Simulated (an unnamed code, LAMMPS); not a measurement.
# Molecular dynamics of amorphous polyethylene (as short chains C12H26) at 300 K (76 atoms), part 2 of 3

Aim: follow amorphous polyethylene (as short chains C12H26) at 300 K (76 atoms) for a short time with forces from DFT, then look at structure and electrons in the last frame.

unnamed code; Kohn-Sham DFT, PBE+D4, PAW (set soft_2), plane waves.

The cell: 24 C and 52 H. The network of contacts between molecules at the start is that of the classical potential that made the cell. The density was typed from a rule of thumb and may lie off the real one at this temperature. The Brillouin zone is sampled at Γ only, in a cell whose shortest periodic width is 9 Å.

So far: The structure; Making the structure; Dynamics at 300 K.

**3. Dynamics at 300 K (continued)**

Rows from the run:

| time (fs) | T (K) | potential (meV/atom) | conserved (meV/atom) |
| --- | --- | --- | --- |
| 0.0 | 300 | 0.0 | 0.00 |
| 6.5 | 306 | -0.7 | 0.00 |
| 13.5 | 315 | -1.9 | 0.03 |
| 20.0 | 317 | -2.1 | 0.05 |
| 26.5 | 312 | -1.5 | 0.05 |
| 33.5 | 376 | -9.7 | -0.02 |
| 40.0 | 304 | -0.5 | 0.01 |
| 46.5 | 347 | -6.0 | -0.01 |
| 53.5 | 276 | 3.0 | 0.04 |
| 60.0 | 276 | 3.1 | 0.05 |
| 66.5 | 300 | 0.0 | 0.03 |
| 73.5 | 290 | 1.3 | 0.02 |
| 80.0 | 296 | 0.5 | 0.00 |
| 86.5 | 310 | -1.3 | 0.00 |
| 93.5 | 296 | 0.5 | 0.02 |
| 100.0 | 304 | -0.5 | 0.03 |

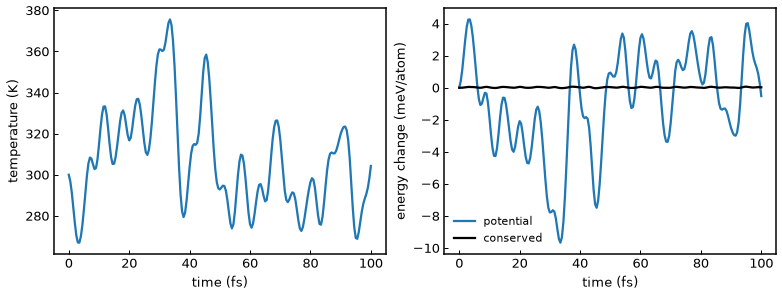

Temperature and energies against time.

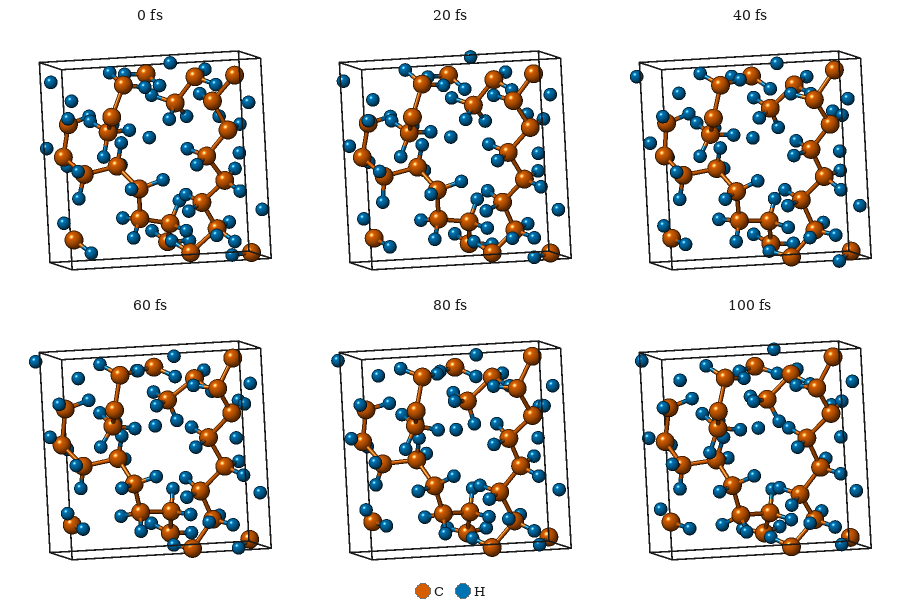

6 frames of the run. Bonds to atoms that aren't drawn are left out.

Mean square displacement from the first frame to the last: C 0.13 Å², H 0.34 Å².

Table of mean square displacement by time lag:

| time lag (fs) | C (Å²) | H (Å²) |
| --- | --- | --- |
| 0.5 | 1.8e-5 | 1.8e-4 |
| 4.5 | 0.00136 | 0.0117 |
| 8.5 | 0.00427 | 0.0265 |
| 12.5 | 0.00811 | 0.0406 |
| 14.5 | 0.0102 | 0.0480 |
| 19.0 | 0.0149 | 0.0561 |
| 23.0 | 0.0192 | 0.0606 |
| 27.0 | 0.0242 | 0.0766 |
| 31.0 | 0.0300 | 0.0946 |
| 35.5 | 0.0375 | 0.117 |
| 37.5 | 0.0412 | 0.128 |
| 41.5 | 0.0485 | 0.144 |
| 45.5 | 0.0558 | 0.156 |
| 50.0 | 0.0638 | 0.180 |

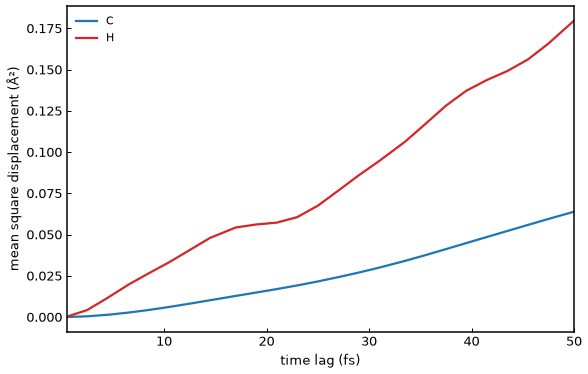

Mean square displacement, plotted against time lag.

The drift taken off is the plain mean over atoms, not the centre of mass, so with hydrogen in the cell the heavy atoms' values at short lags are too large.

Over the second half of 100 fs the temperature averages 294 K with swings of 15 K r.m.s. The conserved energy stays within 0.095 meV/atom, peak to peak. From first frame to last H has the largest mean square displacement, 0.34 Å² at the end; the farthest move is 1.34 Å. The run spans 0.10 ps, too short for its means to be equilibrium values.

**4. Distances and neighbours late in the run**

The g(r) is a mean over the second half; what follows it is taken at the last frame.

Density 0.807 g/cm³, 9.224 Å³ an atom.

Mean of 14 frames. Pair distribution functions g(r), in bins of 0.2 Å:

| r (Å) | total | H-H | H-C | C-C |
| --- | --- | --- | --- | --- |
| 1.00 | 1.94 | 0.00 | 4.49 | 0.00 |
| 1.20 | 2.18 | 0.00 | 5.03 | 0.00 |
| 1.40 | 0.08 | 0.00 | 0.00 | 0.83 |
| 1.60 | 0.97 | 0.36 | 0.00 | 8.08 |
| 1.80 | 0.87 | 1.87 | 0.00 | 0.00 |
| 2.00 | 0.34 | 0.30 | 0.45 | 0.00 |
| 2.20 | 1.87 | 0.49 | 3.79 | 0.00 |
| 2.40 | 0.77 | 1.48 | 0.14 | 0.21 |
| 2.60 | 1.32 | 1.91 | 0.45 | 2.31 |
| 2.80 | 1.04 | 0.99 | 1.27 | 0.32 |
| 3.00 | 1.09 | 1.25 | 1.17 | 0.00 |
| 3.20 | 0.80 | 0.98 | 0.73 | 0.22 |
| 3.40 | 0.67 | 0.78 | 0.66 | 0.19 |
| 3.60 | 0.76 | 0.80 | 0.81 | 0.38 |
| 3.80 | 0.90 | 0.94 | 0.91 | 0.62 |
| 4.00 | 1.06 | 0.93 | 1.05 | 1.67 |
| 4.20 | 1.05 | 0.87 | 1.25 | 1.04 |

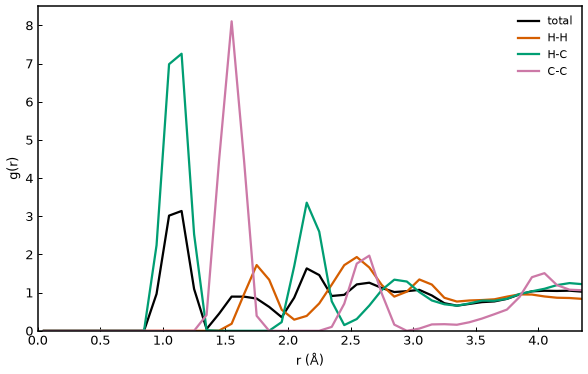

Pair distribution functions, lightly smoothed.

Bonds by pair of elements; cutoffs follow the first minimum of g(r), held within bounds set by covalent radii, and pairs that aren't listed don't count as bonded:

| pair A-B | cutoff (Å) | bonds | mean length (Å) | spread (Å) | shortest (Å) | B about A | A about B |
| --- | --- | --- | --- | --- | --- | --- | --- |
| H-C | 1.34 | 52 | 1.11 | 0.033 | 1.03 | 1 | 2.17 |
| C-C | 1.85 | 22 | 1.55 | 0.048 | 1.45 | 1.83 | 1.83 |

How many atoms have how many bonded neighbours:

| element | mean | 1 | 4 |
| --- | --- | --- | --- |
| C | 4 | 0 | 24 |
| H | 1 | 52 | 0 |

Bond angles, per cent of each kind in bins of 5°:

| angle (°) | C-C-H | H-C-H | C-C-C |
| --- | --- | --- | --- |
| 90–95 | 0.0 | 3.1 | 0.0 |
| 95–100 | 1.1 | 3.1 | 0.0 |
| 100–105 | 15.2 | 21.9 | 0.0 |
| 105–110 | 39.1 | 50.0 | 10.0 |
| 110–115 | 39.1 | 21.9 | 35.0 |
| 115–120 | 4.3 | 0.0 | 45.0 |
| 120–125 | 1.1 | 0.0 | 10.0 |

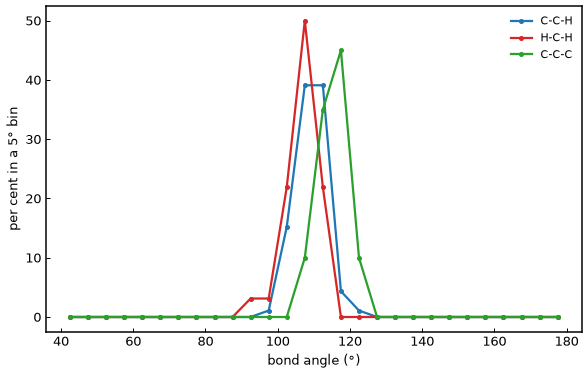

Distributions of the most common bond angles.

Bond angles (no mean is given where the spread exceeds 20°):

| angle | count | mean (°) | spread (°) |
| --- | --- | --- | --- |
| C-C-H | 92 | 109 | 3.7 |
| H-C-H | 32 | 107 | 4.5 |
| C-C-C | 20 | 115 | 3.7 |

With the cutoffs above, all C atoms have 4 and all H atoms have 1 bonded neighbour. The C-C-H angle averages 109° with a spread of 4°.

**5. Single point at the last frame**

The last frame is solved once more, with the analyses that the dynamics left out.

The input, input.yaml:

```yaml
crystal:
  lattice:
    - [8.88329, 0.0, 0.0]
    - [0.0, 8.88329, 0.0]
    - [0.0, 0.0, 8.88329]
  atoms:
    - { symbol: C, position: [0.64474, 0.83691, 0.60693] }
    - { symbol: C, position: [0.62189, 0.98463, 0.68435] }
    - { symbol: C, position: [0.58108, 0.96305, 0.84942] }
    - { symbol: C, position: [0.52319, 0.1013, 0.93635] }
    - { symbol: C, position: [0.5227, 0.07802, 0.10385] }
    - { symbol: C, position: [0.47464, 0.21261, 0.19695] }
    - { symbol: C, position: [0.60672, 0.34257, 0.18858] }
    - { symbol: C, position: [0.63008, 0.44253, 0.33353] }
    - { symbol: C, position: [0.71178, 0.37112, 0.46913] }
    - { symbol: C, position: [0.88345, 0.37998, 0.45213] }
    - { symbol: C, position: [0.97221, 0.28843, 0.57886] }
    - { symbol: C, position: [0.93775, 0.34692, 0.74369] }
    - { symbol: H, position: [0.5389, 0.77374, 0.59606] }
    - { symbol: H, position: [0.72571, 0.77256, 0.68698] }
    - { symbol: H, position: [0.69141, 0.83208, 0.48833] }
    - { symbol: H, position: [0.72414, 0.05532, 0.67821] }
    - { symbol: H, position: [0.5278, 0.04739, 0.62989] }
    - { symbol: H, position: [0.49735, 0.86757, 0.84746] }
    - { symbol: H, position: [0.67862, 0.91578, 0.91791] }
    - { symbol: H, position: [0.59136, 0.20443, 0.91097] }
    - { symbol: H, position: [0.41079, 0.11819, 0.89352] }
    - { symbol: H, position: [0.45451, 0.97809, 0.13596] }
    - { symbol: H, position: [0.63285, 0.04029, 0.13293] }
    - { symbol: H, position: [0.46182, 0.16807, 0.31574] }
    - { symbol: H, position: [0.36413, 0.25875, 0.15533] }
    - { symbol: H, position: [0.57316, 0.4236, 0.09963] }
    - { symbol: H, position: [0.70786, 0.28706, 0.14831] }
    - { symbol: H, position: [0.68443, 0.54427, 0.30276] }
    - { symbol: H, position: [0.51426, 0.47748, 0.37446] }
    - { symbol: H, position: [0.66568, 0.25456, 0.48117] }
    - { symbol: H, position: [0.6649, 0.41559, 0.57854] }
    - { symbol: H, position: [0.91957, 0.48996, 0.45513] }
    - { symbol: H, position: [0.90489, 0.33878, 0.33692] }
    - { symbol: H, position: [0.95644, 0.17034, 0.56549] }
    - { symbol: H, position: [0.08893, 0.30467, 0.55074] }
    - { symbol: H, position: [0.01659, 0.30197, 0.82424] }
    - { symbol: H, position: [0.95292, 0.46454, 0.74054] }
    - { symbol: H, position: [0.82238, 0.32156, 0.7842] }
    - { symbol: C, position: [0.42605, 0.50838, 0.75087] }
    - { symbol: C, position: [0.29915, 0.5139, 0.8693] }
    - { symbol: C, position: [0.33367, 0.59751, 0.00515] }
    - { symbol: C, position: [0.21098, 0.58736, 0.13444] }
    - { symbol: C, position: [0.26747, 0.68268, 0.26042] }
    - { symbol: C, position: [0.15513, 0.7033, 0.38852] }
    - { symbol: C, position: [0.20498, 0.8061, 0.53382] }
    - { symbol: C, position: [0.07286, 0.84951, 0.64775] }
    - { symbol: C, position: [0.12591, 0.95267, 0.77421] }
    - { symbol: C, position: [0.03458, 0.96933, 0.92399] }
    - { symbol: C, position: [0.09506, 0.06128, 0.05796] }
    - { symbol: C, position: [0.9863, 0.0906, 0.18476] }
    - { symbol: H, position: [0.51835, 0.42169, 0.77366] }
    - { symbol: H, position: [0.48249, 0.62327, 0.73992] }
    - { symbol: H, position: [0.37476, 0.48378, 0.63894] }
    - { symbol: H, position: [0.28088, 0.39686, 0.89723] }
    - { symbol: H, position: [0.20092, 0.55494, 0.81311] }
    - { symbol: H, position: [0.43875, 0.55961, 0.06093] }
    - { symbol: H, position: [0.35634, 0.71517, 0.98912] }
    - { symbol: H, position: [0.10446, 0.64352, 0.08946] }
    - { symbol: H, position: [0.18713, 0.47051, 0.18048] }
    - { symbol: H, position: [0.29866, 0.80205, 0.2045] }
    - { symbol: H, position: [0.37519, 0.63187, 0.30169] }
    - { symbol: H, position: [0.05019, 0.75292, 0.34839] }
    - { symbol: H, position: [0.13932, 0.58674, 0.4363] }
    - { symbol: H, position: [0.29913, 0.74877, 0.59256] }
    - { symbol: H, position: [0.2423, 0.90913, 0.48663] }
    - { symbol: H, position: [0.98631, 0.90383, 0.57447] }
    - { symbol: H, position: [0.0266, 0.7475, 0.70998] }
    - { symbol: H, position: [0.23495, 0.89919, 0.79653] }
    - { symbol: H, position: [0.15535, 0.05987, 0.72374] }
    - { symbol: H, position: [0.91287, 0.99895, 0.89201] }
    - { symbol: H, position: [0.00568, 0.86105, 0.96302] }
    - { symbol: H, position: [0.19011, 0.00325, 0.10053] }
    - { symbol: H, position: [0.12705, 0.17765, 0.01997] }
    - { symbol: H, position: [0.88661, 0.15754, 0.14402] }
    - { symbol: H, position: [0.04392, 0.13954, 0.28527] }
    - { symbol: H, position: [0.93651, 0.98674, 0.21355] }
kpoints:
  mp_grid: { grid: [1, 1, 1] }
hamiltonian:
  xc: pbe
  dispersion: d4
scf:
  occupations: { method: gaussian, width: 0.05 }
output:
  forces: true
  stress: true
  populations: intrinsic
  dos:
    method: { smearing: { sigma: 0.1 } }
    de: 0.1
    projected: { site_lists: { C: [C], H: [H] } }
  eigenvalues: true
  write_density: true
  write_potential: true
  volumetric_format: npy
  elf: true
```

Command:

```bash
> dft run input.yaml --threads 4 --pin off --max-ram 8192MiB --backend cpu --events-out ev --progress --plain --runs-dir out
```

Numbers of over 12 decimals in the logs are rounded to 6 here.

The program printed:

```text
[...]
Crystal: 76 atoms, lattice volume = 701.006 Å³
Basis set: ecut = 420 eV, 13613 PW (Γ), exchange–correlation on 120×120×120 points (8 copies of the dense FFT grid, shifted against one another)
Bands: 150, of which v1, the nominal top of the filled ones, is band 74 counted from 1 (73 counted from 0)
Symmetry: 1 space group operations
[...]
k-points: 1
[...]
SCF iter   1: F=—  HF=-6861.781617 eV  |F-HF|=—  |Δ(HF+E_count)|=         —  Δρ=3.63e-3  dr2=1.20e-1  ethr=1.77e-3  ⟨swp⟩=6.0  Hψ=712  notcnv=0  defer=21
[...]
SCF iter   8: F=-6861.793439 eV  HF=-6861.793439 eV  |F-HF|=3.75e-8  |Δ(HF+E_count)|=   5.90e-8  Δρ=2.39e-6  dr2=4.90e-8  ethr=6.76e-11  ⟨swp⟩=20.0  Hψ=1212  notcnv=0
SCF 1 converged in 8 iterations: F = -6861.793439 eV  dr2 = 4.90e-8
[...]
WARN: The input density's exchange-correlation potential varies sharply where the density is thin. Do not read a vacuum level from v_tot or v_xc, or from such a field of the output density. On a cell that repeats whose density bears no net charge and no dipole along the vacuum's axis use v_es (v_loc + v_h of the components); [...]
SCF converged after 8 iterations
Free energy (F): -6861.793439 eV
[...]
Internal energy: -6861.793439 eV  (E = F + TS)
E sigma→0 (E₀):  -6861.793439 eV
Fermi energy:    0.736066 eV
[...]
--- Forces (eV/Å), atoms counted from 1 ---
  atom   1  C      1.43163601    -1.64756349     0.07483501
  atom   2  C     -0.22056340     1.33594664    -0.14060459
  atom   3  C      0.42544035    -1.08267012     0.78694276
  atom   4  C      0.39755310    -0.15536199    -0.89248523
  atom   5  C     -1.17599613    -0.62320932    -0.03094479
  atom   6  C      1.16721599     0.99485592     0.69584404
  atom   7  C     -1.87808716     0.04954948     0.68539398
  atom   8  C     -1.75870974    -1.46311615     0.49543799
  atom   9  C     -1.07827107    -0.36602161     0.43801841
  atom  10  C     -1.19180803    -3.42696037     1.04348867
  atom  11  C     -1.09123166     1.82688806    -0.20941817
  atom  12  C     -0.37980379    -1.54320361    -1.52985911
  atom  13  H      0.04943351    -0.00055256     0.27763044
  atom  14  H     -0.95142018     0.25902015    -1.34648397
[...]
atom  75  H     -0.50427199    -0.09413571    -0.60087278
  atom  76  H     -0.63164823    -1.47159309     0.90071138
  max |Σ_I F_I| component: 6.51e-5 eV/Å
--- Stress (GPa, compression-positive) ---
       -0.527450       0.634914       0.175443
        0.634914       0.934672      -0.140203
        0.175443      -0.140203      -3.444749
  P = ⅓ Tr σ = -1.0125 GPa (-10.125 kbar)
--- Band table (eV) ---
[...]
--- intrinsic populations: 76 sites ---
  site symbol       q [e]
     0      C      4.4778
     1      C      4.2976
     2      C      4.2775
[...]
75      H      0.8226
  spilling = 0.000000 (of n_electrons = 148.000000)
```

Elapsed: 3 s, on 4 threads of AMD EPYC 9R45, shared host; peak memory 0.72 GiB.

The program notes that the exchange-correlation potential is rough where the density is thin.

Numbers from this run:

```
free energy                                      : -6861.7934 eV
free energy per atom                             : -90.2868 eV/atom
SCF cycles                                       : 8
pressure                                         : -1.013 GPa
r.m.s. force component                           : 0.8539 eV/Å
longest force                                    : 3.775 eV/Å
Fermi energy                                     : 0.7361 eV
gap (highest filled to lowest empty level) : 6.171 eV
```

Length of the force by element:

| element | coordination | atoms | mean length of the force (eV/Å) | spread | least | most |
| --- | --- | --- | --- | --- | --- | --- |
| C | all | 24 | 1.92 | 0.717 | 0.946 | 3.78 |
| H | all | 52 | 1.00 | 0.498 | 0.264 | 2.67 |

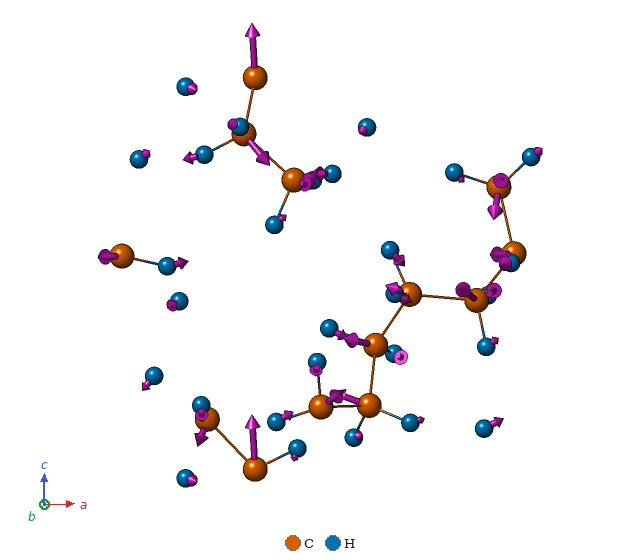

Forces as arrows; the longest in the cell is 3.78 eV/Å. Drawn is a slice 4 Å thick, seen along the normal of the ac plane. Bonds to atoms that aren't drawn are left out.

Intrinsic-atomic-orbital charges by element:

| element | coordination | atoms | mean charge (e) | spread | least | most |
| --- | --- | --- | --- | --- | --- | --- |
| C | all | 24 | -0.335 | 0.0724 | -0.522 | -0.251 |
| H | all | 52 | 0.154 | 0.0142 | 0.104 | 0.181 |

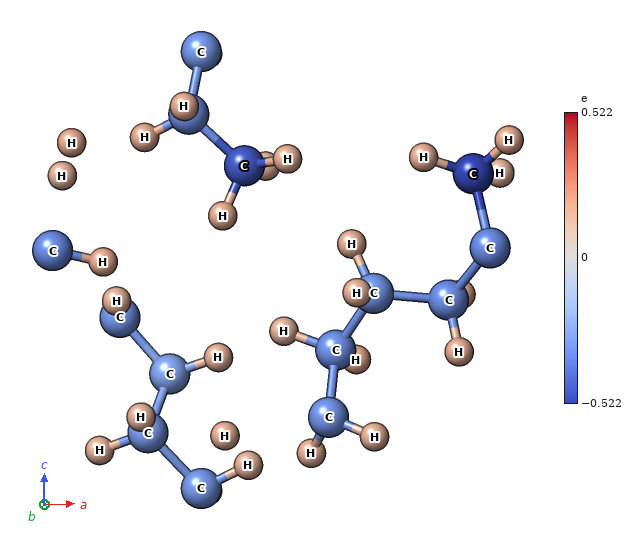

Atoms coloured by intrinsic-atomic-orbital charge. Drawn is a slice 4 Å thick, seen along the normal of the ac plane. Bonds to atoms that aren't drawn are left out.

Density of states as counts of states in windows of 1 eV (from the Fermi level), total and the larger projections:

| from (eV) | to (eV) | total | C p | H s | C s |
| --- | --- | --- | --- | --- | --- |
| -14 | -13 | 5.6 | 1.2 | 1.4 | 3.0 |
| -13 | -12 | 4.0 | 1.0 | 1.1 | 1.9 |
| -12 | -11 | 4.0 | 1.0 | 1.2 | 1.8 |
| -11 | -10 | 12.8 | 4.2 | 4.3 | 4.0 |
| -10 | -9 | 3.2 | 1.1 | 1.1 | 0.9 |
| -9 | -8 | 4.1 | 2.8 | 1.1 | 0.0 |
| -8 | -7 | 14.2 | 10.3 | 3.5 | 0.1 |
| -7 | -6 | 17.7 | 13.0 | 4.2 | 0.2 |
| -6 | -5 | 17.1 | 12.0 | 4.7 | 0.2 |
| -5 | -4 | 24.4 | 15.5 | 8.5 | 0.2 |
| -4 | -3 | 22.5 | 14.5 | 7.8 | 0.2 |
| -3 | -2 | 0.1 | 0.1 | 0.0 | 0.0 |
| -2 | 2 | 0.0 | 0.0 | 0.0 | 0.0 |
| 2 | 3 | 0.5 | 0.1 | 0.2 | 0.1 |
| 3 | 4 | 8.6 | 1.3 | 3.2 | 1.5 |
| 4 | 5 | 14.6 | 2.5 | 5.2 | 1.7 |

Between -17 and -14 eV lie 18 more states.

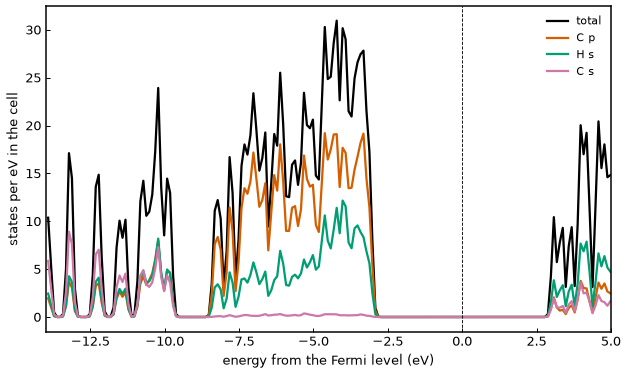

Total and projected density of states, with the broadening of the input.

The levels nearest the highest filled one (over half full), pooled over k-points and spins:

| level less the highest filled one (eV) | occupation |
| --- | --- |
| -0.411 | 2 |
| -0.329 | 2 |
| -0.256 | 2 |
| -0.208 | 2 |
| -0.103 | 2 |
| 0 | 2 |
| 6.17 | 0 |
| 6.43 | 0 |
| 6.73 | 0 |
| 7.04 | 0 |
| 7.10 | 0 |
| 7.24 | 0 |

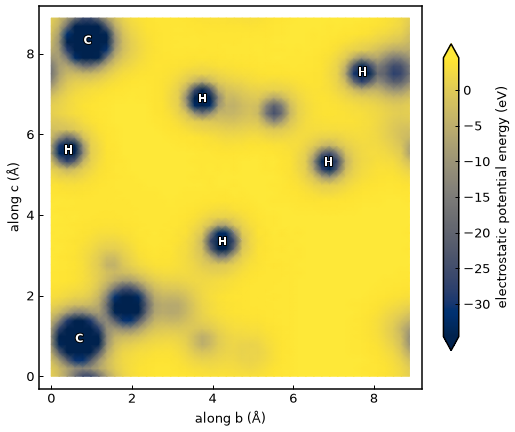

Electrostatic potential energy in the bc plane at fractional x = 0.518, with atoms of C and H within 0.2 Å of it. With pseudopotentials it is smooth inside the atoms' cores, unlike the true potential.

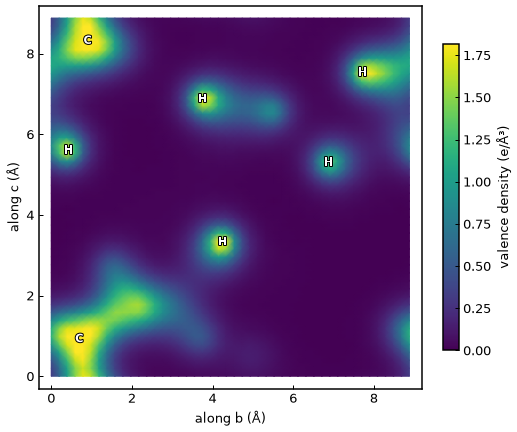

Valence density in the bc plane at fractional x = 0.518, with atoms of C and H within 0.2 Å of it. It is the smooth field of the valence electrons, not physical close to the nuclei.

Mean intrinsic-atomic-orbital charges: C -0.33, H +0.15 e. The largest share in the top eV of filled states is C p (64 % of the projected weight), and in the lowest eV of empty states H s (54 % of the projected weight).

(Part 2 of 3 ends here.)

[Logs are printed without paths, hosts, clocks, repeated set-up lines and the standing remarks that a program may print on its own settings, such as how far it seeks lower states.]

[Hosts, paths, dates, database ids (printed as entryN), source tags and the programs' standing remarks are cut or masked in the printed files.]
